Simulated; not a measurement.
# Heat capacity of Y₂C from its phonons

A single layer of Y₂C with a hexagonal cell, 2.7 Å from its lowest to its highest nuclei, a = 3.501 Å in the plane. The phonons behind the curve were computed with PBEsol by density-functional perturbation theory on 6 × 6 × 1 wavevectors (a plane-wave cutoff of 420 eV and 18 × 18 × 1 k-points).

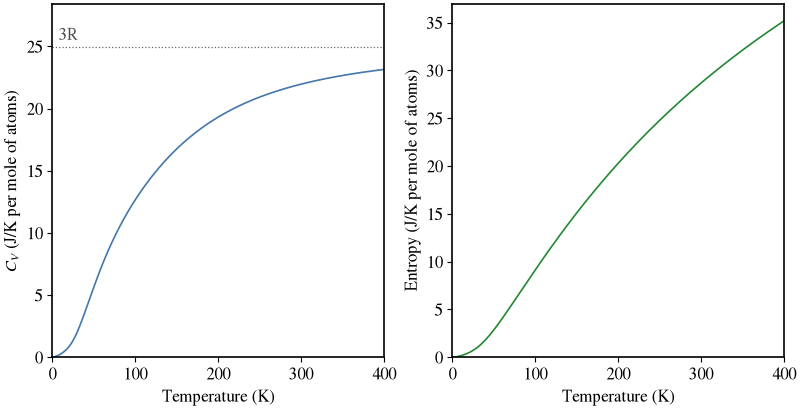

At 300 K the heat capacity is 22.0 J/K per mole of atoms, 88 % of the classical 3R = 24.9. Half of 3R is reached at 98 K and 90 % at 333 K. The highest phonon frequency is 503 cm⁻¹, which corresponds to 724 K: far below that temperature the stiffest modes are hardly excited. The vibrational entropy at 300 K is 28.7 J/K per mole of atoms. All of this is harmonic, at constant volume.

The run (DFPT phonons, PBEsol, Y2C, 3 atoms, k-mesh 18×18×1, cutoff 420 eV, q-mesh 6×6×1) took 14 min on 8 threads of Arm Neoverse V1, shared host.
